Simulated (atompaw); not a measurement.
# N: a PAW (atompaw) potential and its near relatives

One potential is built and tested. Then a few of its settings are changed, to learn what that costs or gains.

Method: atompaw 4.2.0.5, PBEsol, scalar-relativistic.

5 further runs of the same task are left out: 1 that didn't finish, 4 set aside as unsound or not needed.

**1. The atom and the settings**

Typed settings, in words:

| Item | Value |
| --- | --- |
| element | nitrogen (N, Z = 7) |
| type | PAW |
| frozen core | [He] |
| valence charge | 5 |
| reference configuration | 2s1.5 2p3.5 |
| partial waves | 2s (bound): rc 0.70 bohr; 2s channel at -0.85 Ry: rc 0.70 bohr; 2p (bound): rc 2.00 bohr; 2p channel at 2.5 Ry: rc 2.00 bohr; 3d channel at 0.35 Ry: rc 2.00 bohr |
| local potential | ultrasoft scheme with l = 3 at 0 Ry, radius 1.30 bohr |
| core correction | smooth core density matched at 1.50 bohr |
| augmentation charge | besselshape compensation charge, radius 1.60 bohr; PAW radius 2.00 bohr; waves and projectors: custom rrkj vanderbiltortho |

The nodes and maxima of the atom's own shells, from an earlier all-electron run, set the scale for the radii.

All-electron outer shells of the reference configuration (PBEsol, scalar-relativistic, ld1.x):

```csv
shell,level (eV),outermost node (bohr),outermost maximum (bohr)
1s,-383.50,–,0.15
2s,-18.69,0.32,1.02
2p,-7.25,–,0.98
```

**2. Generation of the first potential**

Input file N.input:

```
N 7
GGA-PBESOL scalarrelativistic loggrid 1500 logderivrange -3 5 201
2 2 0 0 0 0
2 0 1.5
2 1 3.5
0 0 0
c
v
v
2
2.00 1.60 1.30 1.50
y
-0.85
n
y
2.5
n
y
0.35
n
custom rrkj vanderbiltortho besselshape
3 0 ultrasoft
0.70
0.70
2.00
2.00
2.00
PWSCFOUT
UPFDX 0.0125d0 UPFXMIN -7.d0 UPFZMESH 7.d0
END
```

The run is started by

```
$ atompaw < N.input > N.log
```

What the program wrote to the file N (summary file):

```text
 Completed calculations for N (AE)

 Exchange-correlation type: GGA, Perdew-Burke-Ernzerhof modified (PBEsol)

 Radial integration grid is logarithmic 
 r0 =   1.0695298E-03 h =   7.4867086E-03   n =      1500 rmax =   8.0000000E+01

 Scalar relativistic calculation

 AEatom converged in  29 iterations
   nz     =   7.00
   delta  =       1.161643770901E-17

 All Electron Orbital energies:         
  n  l      occupancy      energy
  1  0      2.0000000E+00 -2.8186624E+01
  2  0      1.5000000E+00 -1.3735281E+00
  2  1      3.5000000E+00 -5.3311798E-01

 Total energy
   Total                    :     -108.06350260298630

 ---
 Completed calculations for N (SC)

 Exchange-correlation type: GGA, Perdew-Burke-Ernzerhof modified (PBEsol)

 Radial integration grid is logarithmic 
 r0 =   1.0695298E-03 h =   7.4867086E-03   n =      1500 rmax =   8.0000000E+01

 Scalar relativistic calculation

 SCatom converged in   1 iterations
   nz     =   7.00
   delta  =       1.569415397902E-18

 Valence Electron Orbital energies:         
  n  l      occupancy      energy
   2  0      1.5000000E+00 -1.3735281E+00
   2  1      3.5000000E+00 -5.3311798E-01

 Total energy
   Total                    :     -108.06350260263152
   Valence                  :      -26.75086136137406

 PAW parameters: 
       lmax =            2
         rc =    2.0098244292490062     
        irc =         1008
   rc_shape =    1.6053023115713025     
    rc_vloc =    1.3015148570318058     
    rc_core =    1.5006303866281363     
   Vloc: Non norm-conserving form with l= 3;e=   0.0000E+00
   Projector type: RRKJ pseudization + Vanderbilt ortho.
   Bessel compensation charge shape zeroed at   1.6053E+00

 Number of basis functions     5
 No.   n  nodes  l      Energy         Cp coeff         Occ
  1    2    1    0   -0.1373528E+01  0.1719130E+05  0.1500000E+01
  2  999    2    0   -0.8500000E+00  0.2273987E+03  0.0000000E+00
  3    2    0    1   -0.5331180E+00  0.2887625E+01  0.3500000E+01
  4  999    1    1    0.2500000E+01 -0.7300991E+01  0.0000000E+00
  5  999    0    2    0.3500000E+00 -0.1598349E+03  0.0000000E+00

 Eigenvalues of overlap operator (in the basis of projectors):
    1        1.24391872E+00
    2        1.89170000E+00
    3        2.09765286E+02
    4        1.77655483E+03
    5        2.69256681E+04

 Orbital leakage outside PAW augmentation regions
   orb  is_core?  %out_of_sphere
   1 0    T           0.00
   2 0    F          12.47
   2 1    F          21.28

 Summary of PAW energies
   Total valence energy     :    -26.75086914030142
   Smooth energy            :      8.52085472707364
   One center               :    -35.27172386737506
   Smooth kinetic           :      7.17118395099657
   Vloc energy              :     -0.81705539894794
   Smooth exch-corr         :     -2.94743333411888
   One-center xc            :     -9.67576906762719
```

Run time: 1.8 s. Hardware: 1 thread, shared host.

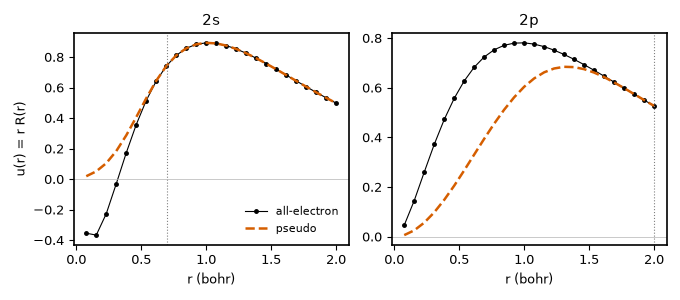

All-electron and pseudo partial waves (2s, 2p), with the matching radii dotted. The curves join 26 sampled radii.

**3. Logarithmic derivatives**

Taken from the files of the generation run. The phase is arctan(r·u′/u) with u = r·R, unwrapped, with energies in Ry. A pole is an energy at which the radial function vanishes at the test radius. The pseudo phase is shifted by a multiple of π to meet the all-electron one at the reference energy. Levels narrower than the energy grid can be missing from the poles. The last column is the largest difference on the grid between −1 and +1 Ry.

| channel | radius (bohr) | reference (Ry) | poles AE | poles PS | window around the reference with phases within 0.05 rad (Ry) | largest difference near zero (rad) |
| --- | --- | --- | --- | --- | --- | --- |
| s | 2.01 | -1.37 | -0.66 | -0.66 | the whole range | 0.000 |
| p | 2.01 | -0.53 | 0.20 | 0.19 | the whole range | 0.003 |
| d | 2.01 | 0.35 | none | none | the whole range | 0.000 |

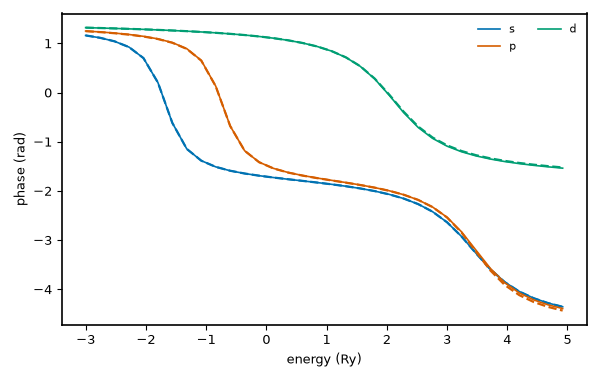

All-electron (solid) and pseudo (dashed) phases against energy.

**4. Plane-wave convergence, by spherical Bessel functions**

This step uses the generator's waves and projectors in a separate script. Basis: spherical Bessel functions vanishing at 20 bohr, q² up to the cutoff; potential fixed at the reference.

All-electron valence levels (Ry): 2s -1.3735, 2p -0.5331. The lowest levels of each channel (Ry) by cutoff; the last column sums, over occupied levels, occupation times the distance from the level at 400 Ry. A positive value at high cutoff is not a bound level.

```
cutoff (Ry)     s #1     p #1    d #1    f #1  Σ f·Δε (mRy)
          8  -1.0010  -0.2511  0.0767  0.1191        1545.9
         12  -1.0380  -0.4942  0.0767  0.1191         639.6
         18  -1.1262  -0.5325  0.0767  0.1191         373.3
         25  -1.2013  -0.5329  0.0767  0.1191         259.1
         35  -1.2902  -0.5331  0.0767  0.1191         125.2
         45  -1.3358  -0.5331  0.0767  0.1191          56.8
         55  -1.3597  -0.5331  0.0767  0.1191          20.8
         70  -1.3706  -0.5331  0.0767  0.1191           4.4
         90  -1.3732  -0.5331  0.0767  0.1191           0.6
        110  -1.3733  -0.5331  0.0767  0.1191           0.4
        400  -1.3736  -0.5331  0.0767  0.1191           0.0
```

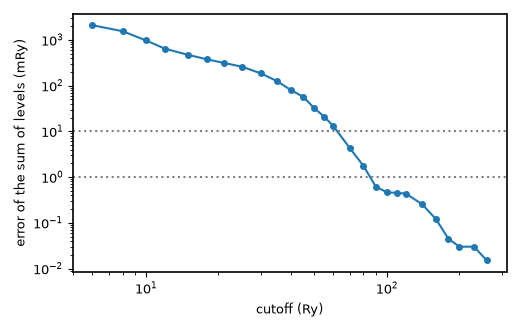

Occupation-weighted error of the valence levels against the cutoff; the dotted lines mark 10 and 1 mRy.

The sum stays within 10 mRy from 70 Ry and within 1 mRy from 90 Ry. The sum leaves out empty levels, which can need more. Ghost test: no level below the all-electron spectrum of its channel (s, p, d, f tested).

**5. Now with waves 2p channel at 4.15 Ry: rc 2.00 bohr**

Changes to N.input since step 2:

```diff
@@ -15,3 +15,3 @@
 y
-2.5
+4.15
 n
```

The run is started by

```
$ atompaw < N.input > N.log
```

Output in the file N (summary file):

```text
 Completed calculations for N (AE)

 Exchange-correlation type: GGA, Perdew-Burke-Ernzerhof modified (PBEsol)

 Radial integration grid is logarithmic 
 r0 =   1.0695298E-03 h =   7.4867086E-03   n =      1500 rmax =   8.0000000E+01

 Scalar relativistic calculation

 AEatom converged in  29 iterations
   nz     =   7.00
   delta  =       1.161643770901E-17

[... all-electron levels as in step 2 ...]

 Total energy
   Total                    :     -108.06350260298630

 ---
 Completed calculations for N (SC)

 Exchange-correlation type: GGA, Perdew-Burke-Ernzerhof modified (PBEsol)

 Radial integration grid is logarithmic 
 r0 =   1.0695298E-03 h =   7.4867086E-03   n =      1500 rmax =   8.0000000E+01

 Scalar relativistic calculation

 SCatom converged in   1 iterations
   nz     =   7.00
   delta  =       1.569415397902E-18

 Valence Electron Orbital energies:         
  n  l      occupancy      energy
   2  0      1.5000000E+00 -1.3735281E+00
   2  1      3.5000000E+00 -5.3311798E-01

 Total energy
   Total                    :     -108.06350260263152
   Valence                  :      -26.75086136137406

 PAW parameters: 
       lmax =            2
         rc =    2.0098244292490062     
        irc =         1008
   rc_shape =    1.6053023115713025     
    rc_vloc =    1.3015148570318058     
    rc_core =    1.5006303866281363     
   Vloc: Non norm-conserving form with l= 3;e=   0.0000E+00
   Projector type: RRKJ pseudization + Vanderbilt ortho.
   Bessel compensation charge shape zeroed at   1.6053E+00

 Number of basis functions     5
 No.   n  nodes  l      Energy         Cp coeff         Occ
  1    2    1    0   -0.1373528E+01  0.1719130E+05  0.1500000E+01
  2  999    2    0   -0.8500000E+00  0.2273987E+03  0.0000000E+00
  3    2    0    1   -0.5331180E+00  0.5151515E+01  0.3500000E+01
  4  999    1    1    0.4150000E+01 -0.2066247E+01  0.0000000E+00
  5  999    0    2    0.3500000E+00 -0.1598349E+03  0.0000000E+00

 Eigenvalues of overlap operator (in the basis of projectors):
    1        1.24391872E+00
    2        1.45718855E+00
    3        2.09765286E+02
    4        4.69984677E+02
    5        2.69256681E+04

 Orbital leakage outside PAW augmentation regions
   orb  is_core?  %out_of_sphere
   1 0    T           0.00
   2 0    F          12.47
   2 1    F          21.28

 Summary of PAW energies
   Total valence energy     :    -26.75086914030139
   Smooth energy            :      8.52085472707366
   One center               :    -35.27172386737505
   Smooth kinetic           :      7.17118395099657
   Vloc energy              :     -0.81705539894793
   Smooth exch-corr         :     -2.94743333411888
   One-center xc            :     -9.67576906762719
```

Run time: 1.9 s. Hardware: 1 thread, shared host.

Against the first potential, the loose cutoff stays at 70 Ry and there is no bound ghost.

**6. Results**

Cutoffs, loose and tight: the cutoffs (Ry, on a coarse ladder) from which the occupation-weighted sum of valence levels, in a spherical-Bessel basis at the reference potential, stays within 10 and 1 mRy of its value at 400 Ry; empty and scattering waves don't count. The number of plane waves in a given cell goes as the cutoff to the power 3/2; it is given for the loose cutoff, relative to the first potential. The phase difference is the largest within 1 Ry of zero, over the channels with partial waves.

| change | outcome | cutoff, loose | cutoff, tight | plane waves, relative | bound ghosts | phase difference near zero (rad) | lowest overlap eigenvalue (Bessel basis) |
| --- | --- | --- | --- | --- | --- | --- | --- |
| first potential | generated | 70 Ry | 90 Ry | 1.00 | none | 0.003 | 0.538 |
| waves 2p channel at 4.15 Ry: rc 2.00 bohr | generated | 70 Ry | 90 Ry | 1.00 | none | 0.003 | 0.538 |

In words: 

The first potential by itself. The potential is of middling hardness: the looser tolerance needs 70 Ry. The slowest occupied level is 2s: taken alone it needs 90 Ry to come within 1 mRy, against 18 Ry for 2p. No bound ghost shows below the valence levels. Near zero energy the phases of the channels with partial waves agree within 0.003 rad.
